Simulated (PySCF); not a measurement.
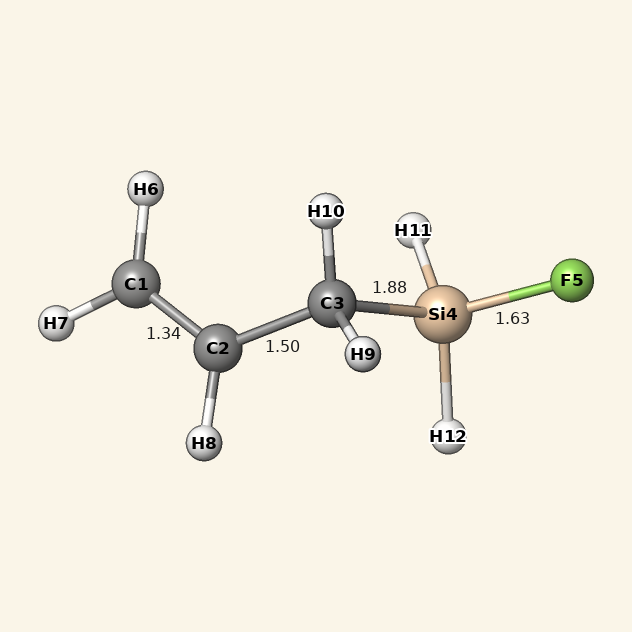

Bond lengths are marked in Å; every bond is drawn as one stick. The geometry was computed by an optimisation with PBE0-D3(BJ)/def2-SVP. No frequency run is at hand to confirm it as a minimum.

Which of the marked bonds are single, double, triple or aromatic?

Answer. C1–C2 double; C2–C3 single; C3–Si4 single; Si4–F5 single.

Write the SMILES.

Answer. C=CC[SiH2]F

Cost: the PBE0-D3(BJ)/def2-SVP geometry optimisation behind this (12 atoms in its input) took 54 s on one thread of Arm Neoverse V1, with a peak memory of 0.46 GiB. The host was shared with other jobs, which can slow a run.
